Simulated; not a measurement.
# Relaxation around As on the B site in BAs

As on the B site in BAs, a crystal with space group F4̄3m: neutral, in a supercell of 54 atoms. The atoms were relaxed with r²SCAN.

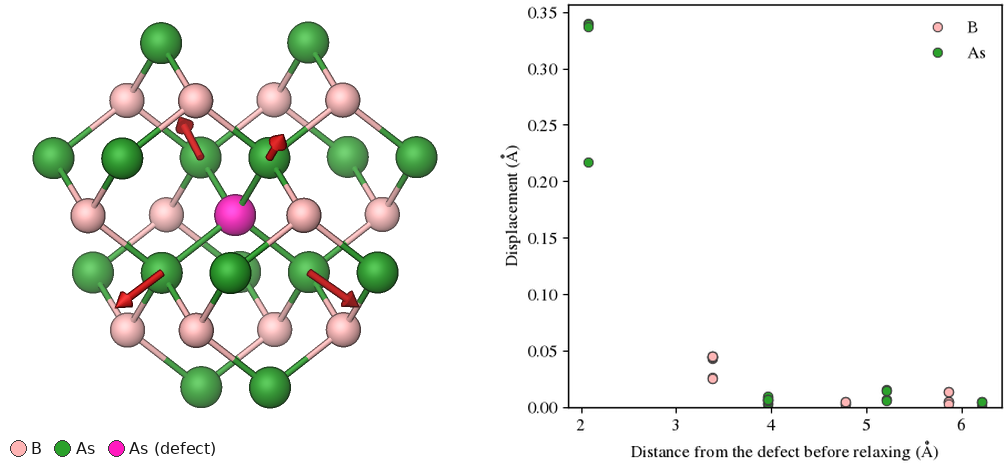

Left: the surroundings of the defect before relaxing, with arrows 4 times as long as the displacements. Right: how far each other atom moves.

The nearest neighbours of the As atom are four As. Their distance from it grows from 2.07 to 2.38 Å on average. The largest displacement of another atom is 0.34 Å; beyond 5.1 Å, half the shortest distance between a defect and its periodic image, no atom moves by more than 0.02 Å.

The run (relaxation of atoms, r2SCAN, B13As14, 54 atoms, k-mesh 2×2×2, cutoff 500 eV) took 8.2 min on 4 threads of Arm Neoverse V2, shared host.
